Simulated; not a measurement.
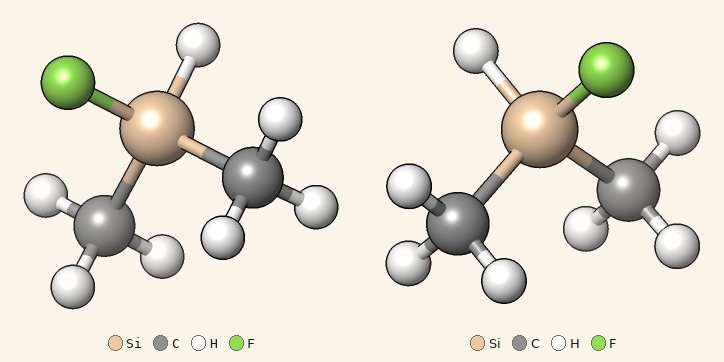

Two views of one molecule.

Computed geometry: PBE0-D4/def2-TZVP optimisation.

What does the picture show?

Formula C2H7FSi. The point group is Cs. Coordination: 1 Si tetrahedral; 2 C tetrahedral.

More results for the same structure follow; atom numbers are the same in all pictures, views and colours differ.

### Dipole moment

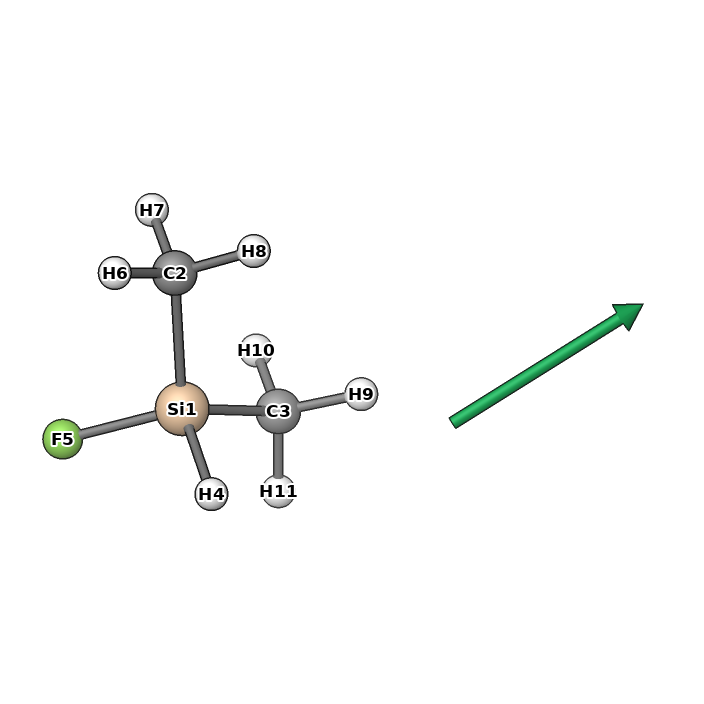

The arrow beside the molecule shows the direction of the dipole moment, from the negative to the positive end (its length means nothing). Method: RKS PBE0-D4/def2-TZVP.

Estimate the dipole moment.

Answer. 1.84 D; it points from the side of F5 to the side of H8, H9 (the outermost atoms at the two ends).

### Thermal motion

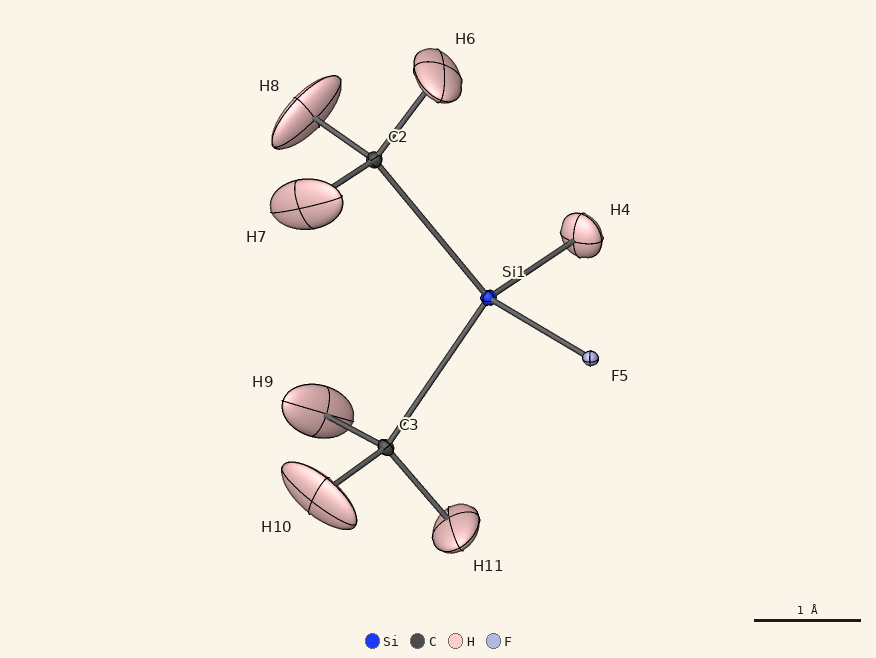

Displacement ellipsoids at the 50 % level, from the internal vibrations of the free molecule (harmonic, no overall translation or rotation; no half-axis is drawn under 0.075 Å). Vibrations computed with RKS PBE0-D4/def2-TZVP. Temperature: 200 K.

Give the displacement parameters, one line for each set of equivalent atoms.

```json
{"atom": "Si1", "U_eq (Å²)": "0.00096", "rms amplitudes (Å)": "0.028, 0.029, 0.035"}
{"atom": "C2, C3", "U_eq (Å²)": "0.0021", "rms amplitudes (Å)": "0.030, 0.047, 0.055"}
{"atom": "H4", "U_eq (Å²)": "0.0172", "rms amplitudes (Å)": "0.092, 0.145, 0.149"}
{"atom": "F5", "U_eq (Å²)": "0.0016", "rms amplitudes (Å)": "0.027, 0.043, 0.048"}
{"atom": "H6, H11", "U_eq (Å²)": "0.0379", "rms amplitudes (Å)": "0.087, 0.159, 0.284"}
{"atom": "H7, H10", "U_eq (Å²)": "0.0394", "rms amplitudes (Å)": "0.076, 0.159, 0.295"}
{"atom": "H8, H9", "U_eq (Å²)": "0.0396", "rms amplitudes (Å)": "0.084, 0.159, 0.294"}
```

### Charges

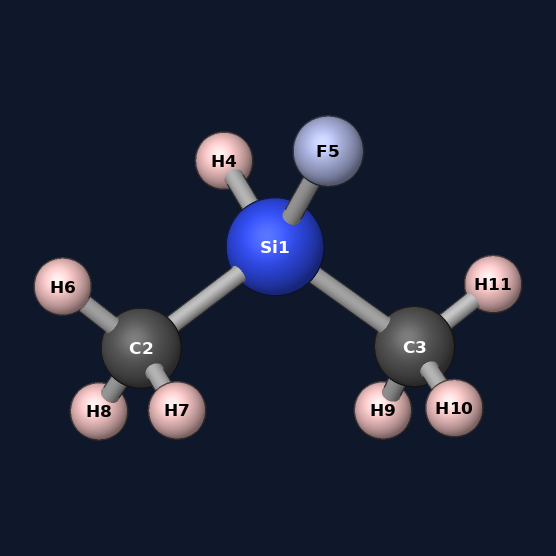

The questions are on Mulliken charges. Level of theory: RKS PBE0-D4/def2-TZVP.

List the Mulliken charges.

```
atom  value (e)
 Si1       0.56
  C2      −0.51
  C3      −0.51
  H4      −0.06
  F5      −0.33
  H6       0.15
  H7       0.14
  H8       0.14
  H9       0.14
 H10       0.14
 H11       0.15
```

Mulliken values depend strongly on the basis set and can even reverse the polarity of a bond.

Wall-clock times with 11 atoms in the input: PBE0-D4/def2-TZVP relaxation, 8.5 s; PBE0-D4/def2-TZVP vibrational analysis, 62 s. They ran on one NVIDIA H100 GPU, with 4 threads of AMD EPYC 7R13. Launch command: `dft run in.yaml --threads 4 --pin off --events-out ev --progress --plain --max-ram 46080MiB --backend cuda --devices 0, --max-vram 37GiB`. The times give a sense of scale, and aren't a controlled comparison. The hosts and some GPUs were shared with other jobs. The program was a development build.
